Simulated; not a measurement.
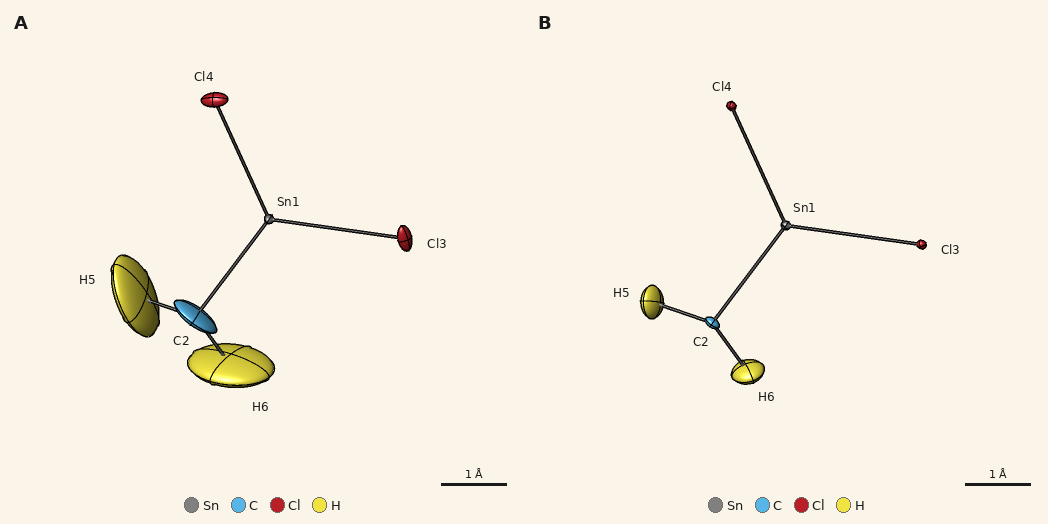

Displacement ellipsoids at the 50 % level, from the internal vibrations of the free molecule (harmonic, no overall translation or rotation; no half-axis is drawn under 0.075 Å). Vibrations computed with RKS PBE0-D4/def2-TZVP, core potentials on Sn. One panel is for 0 K (zero-point motion alone), the other for 900 K.

Which panel is for 900 K?

A.

How much does the mean-square displacement of C2 grow, and why?

U_eq goes from 0.0046 to 0.0429 Å², a factor of 9.3. Modes below kT (626 cm⁻¹ at 900 K) grow about in proportion to T, and the lowest lies at 109 cm⁻¹; the mean-square amplitude of a mode is its zero-point value times coth(ħω/2kT), which comes close to 1 only above about 3kT.

Timing: the PBE0-D4/def2-TZVP vibrational analysis behind this (6 atoms in its input) took 78 s on 4 threads (processor not recorded). The program was a development build.
